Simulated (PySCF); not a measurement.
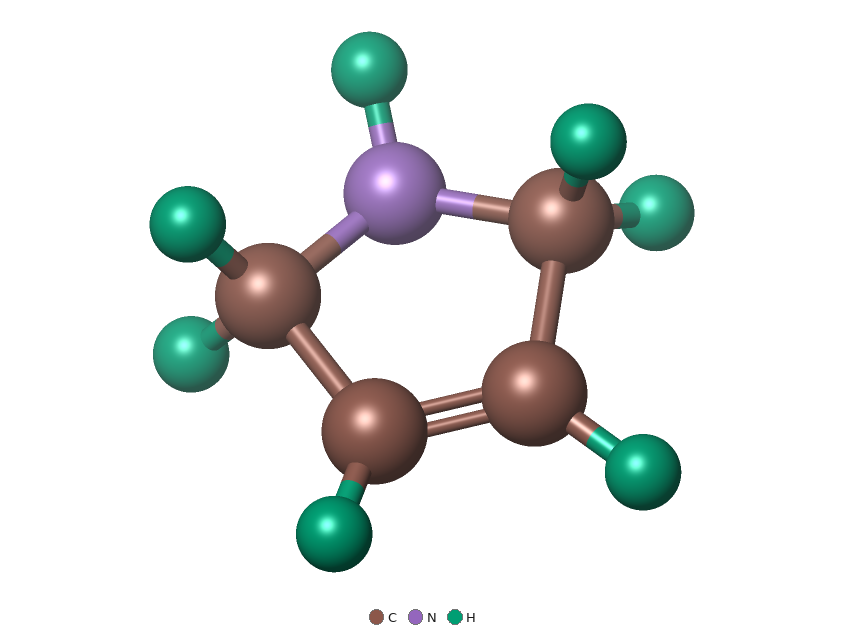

Geometry: a frame of a GFN2-xTB molecular-dynamics simulation, not a minimum. Method: PBE0/def2-SVPD, gas phase (PySCF 2.14.0). Excitations: vertical, linear response.

What is the HOMO–LUMO gap?

6.65 eV.

Give the mean static polarisability at this level.

52.1 bohr³.

Give the dipole moment at this level.

1.02 D.

Estimate the lowest vertical singlet excitation.

5.33 eV.

Cost: the TDDFT PBE0/def2-SVPD run behind this (12 atoms in its input) took 8 s on one thread of Arm Neoverse V2, with a peak memory of 0.67 GiB. The host was shared with other jobs, which can slow a run.
